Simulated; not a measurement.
**C3H6S3 (1,3,5-trithiane) at HF/STO-3G**

What is the energy change on altering one bond length of C3H6S3 (1,3,5-trithiane) at HF/STO-3G? 

The calculation is run with an electronic-structure code.

44 further runs of the same task are left out: 44 set aside as unsound or not needed. Runs told in other sessions of the task aren't counted.

**1. The structure to begin with**

C3H6S3: 12 atoms, total charge 0, spin state singlet. SMILES: `C1SCSCS1`. Geometry: relaxed at PBE0-D4/def2-TZVP. This is one conformer, not always the lowest.

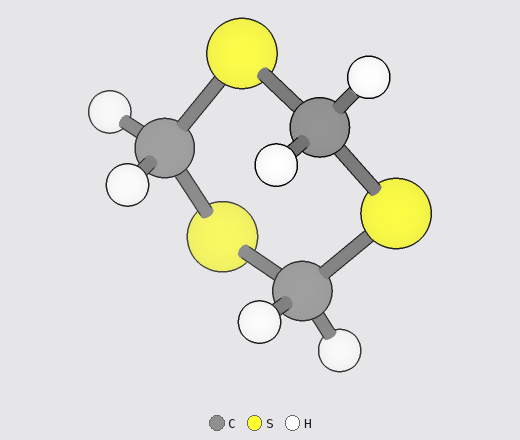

The structure, seen from a chosen angle (carbon grey, sulfur yellow, hydrogen white).

**2. A single-point energy at HF/STO-3G**

Contents of job.yaml:

```yaml
crystal:
  periodic: [false, false, false]
  atoms:
    - {symbol: C, position_ang: [-1.362140, -0.696780, 0.380560]}
    - {symbol: S, position_ang: [-0.934790, -0.946510, -1.349450]}
    - {symbol: C, position_ang: [0.801340, -0.480180, -1.270060]}
    - {symbol: S, position_ang: [1.146280, 1.238160, -0.862370]}
    - {symbol: C, position_ang: [0.496640, 1.254550, 0.815590]}
    - {symbol: S, position_ang: [-1.275890, 0.995650, 0.985620]}
    - {symbol: H, position_ang: [-2.401310, -1.008780, 0.488250]}
    - {symbol: H, position_ang: [-0.746540, -1.345630, 1.010120]}
    - {symbol: H, position_ang: [1.328610, -1.137870, -0.573110]}
    - {symbol: H, position_ang: [1.210010, -0.647210, -2.267000]}
    - {symbol: H, position_ang: [0.701390, 2.248450, 1.214380]}
    - {symbol: H, position_ang: [1.036410, 0.526140, 1.427480]}
basis:
  gaussian: {orbitals: STO-3G}
magnetization: {spin_polarized: false}
hamiltonian: {xc: hf}
accuracy: high
output: {orbitals: {seedname: orbitals}}
```

The run is started by

```sh
$ dft run job.yaml --threads 1 --pin off --max-ram 3480MiB --events-out events.jsonl --progress --plain --runs-dir runs
```

Standard output:

```text
Warning: RAYON_NUM_THREADS=1 ignored (pool sized by the plan → 1); use --threads N
Functional definition: HF
  name "HF"
  exchange = exact_x
  correlation = 0
1071 factors; integrals over basis functions are off by at most 3.3e-8 eV
mean field evaluation 1: about -35242.4070 eV, gradient 2.9e1 eV
mean field evaluation 2: about -35242.7324 eV, gradient 2.9e1 eV
mean field evaluation 4: about -35246.0773 eV, gradient 1.7e0 eV
mean field evaluation 8: about -35246.0925 eV, gradient 1.5e-4 eV
mean field -35246.09246533 eV, -1295.2700074412 hartree, gradient 2.2e-8 eV, S^2 0.000000; 0 other end points of the search recorded, 0 dependent functions left out
reference -35246.09246533 eV, -1295.2700074412 hartree; 36, 36 occupied and 12, 12 virtual orbitals, 1071 factors
Total energy: -35246.09246533 eV, -1295.2700074412 hartree
```

It took 0.93 s on 1 thread of Arm Neoverse V2, shared host; peak memory 0.12 GiB.

**3. The distorted shape at the same level**

Contents of job.yaml:

```yaml
crystal:
  periodic: [false, false, false]
  atoms:
    - symbol: C
      position_ang: [-1.392859, -0.845896, 0.320729]
    - symbol: S
      position_ang: [-0.965509, -1.095626, -1.409281]
    - symbol: C
      position_ang: [0.770621, -0.629296, -1.329891]
    - symbol: S
      position_ang: [1.115561, 1.089044, -0.922201]
    - symbol: C
      position_ang: [0.465921, 1.105434, 0.755759]
    - symbol: S
      position_ang: [-1.306609, 0.846534, 0.925789]
    - symbol: H
      position_ang: [-2.432029, -1.157896, 0.428419]
    - symbol: H
      position_ang: [-0.777259, -1.494746, 0.950289]
    - symbol: H
      position_ang: [1.297891, -1.286986, -0.632941]
    - symbol: H
      position_ang: [1.179291, -0.796326, -2.326831]
    - symbol: H
      position_ang: [0.701390, 2.248450, 1.214380]
    - symbol: H
      position_ang: [1.005691, 0.377024, 1.367649]
basis:
  gaussian:
    orbitals: STO-3G
hamiltonian:
  xc: hf
accuracy: high
output: {orbitals: {seedname: orbitals}}
```

The run is started by

```sh
$ dft run job.yaml --threads 1 --pin off --max-ram 3480MiB --events-out events.jsonl --progress --plain --runs-dir runs
```

Standard output:

```text
Warning: RAYON_NUM_THREADS=1 ignored (pool sized by the plan → 1); use --threads N
Functional definition: HF
  name "HF"
  exchange = exact_x
  correlation = 0
1074 factors; integrals over basis functions are off by at most 2.0e-8 eV
mean field evaluation 1: about -35241.7829 eV, gradient 3.0e1 eV
mean field evaluation 2: about -35242.1044 eV, gradient 3.0e1 eV
mean field evaluation 4: about -35245.5769 eV, gradient 1.7e0 eV
mean field evaluation 8: about -35245.5930 eV, gradient 2.2e-4 eV
mean field -35245.59298561 eV, -1295.2516519000 hartree, gradient 6.1e-9 eV, S^2 0.000000; 0 other end points of the search recorded, 0 dependent functions left out
reference -35245.59298561 eV, -1295.2516519000 hartree; 36, 36 occupied and 12, 12 virtual orbitals, 1074 factors
Total energy: -35245.59298561 eV, -1295.2516519000 hartree
```

It took 0.97 s on 1 thread of Arm Neoverse V2, shared host; peak memory 0.12 GiB.

**4. Summary of results**

Level: HF/STO-3G.

| quantity | value |
| --- | --- |
| first shape: total energy | -1295.27001 Eh |
| first shape: HOMO energy | -6.56 eV |
| first shape: LUMO energy | 11.27 eV |
| first shape: HOMO–LUMO gap | 17.83 eV |
| distorted shape: total energy | -1295.25165 Eh |
| distorted shape: HOMO energy | -6.56 eV |
| distorted shape: LUMO energy | 11.25 eV |
| distorted shape: HOMO–LUMO gap | 17.81 eV |
| energy change with the C5–H11 bond stretched from 1.090 to 1.254 Å | 0.499 eV |

What this shows: With the C5–H11 bond stretched from 1.090 to 1.254 Å the energy rises by 0.50 eV (48.2 kJ/mol). The first shape isn't relaxed at this level, so the change isn't measured from a minimum. The minimal basis adds a large error of its own.
